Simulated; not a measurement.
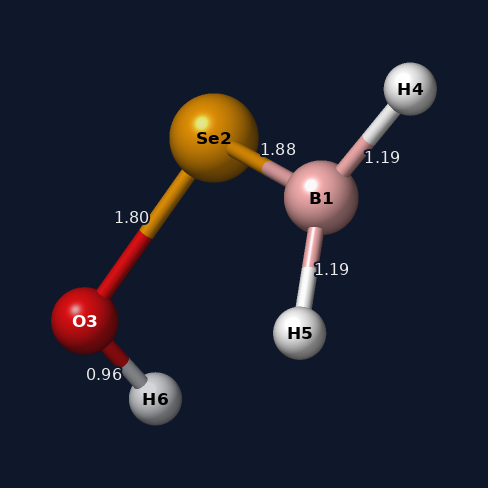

Bond lengths are marked in Å; every bond is drawn as one stick. The computed structure is the end point of a PBE0-D4/def2-TZVP optimisation. No frequency run is at hand to confirm it as a minimum.

### Which of the marked bonds are single, double, triple or aromatic?

B1–Se2 single; B1–H4 single; B1–H5 single; Se2–O3 single; O3–H6 single.

### Give the structure as SMILES.

B[Se]O

The PBE0-D4/def2-TZVP relaxation behind this (6 atoms in its input) needed 31 s (wall time) on 2 threads of Arm Neoverse V1. The host was shared, so the time is rough. The program was a development build.
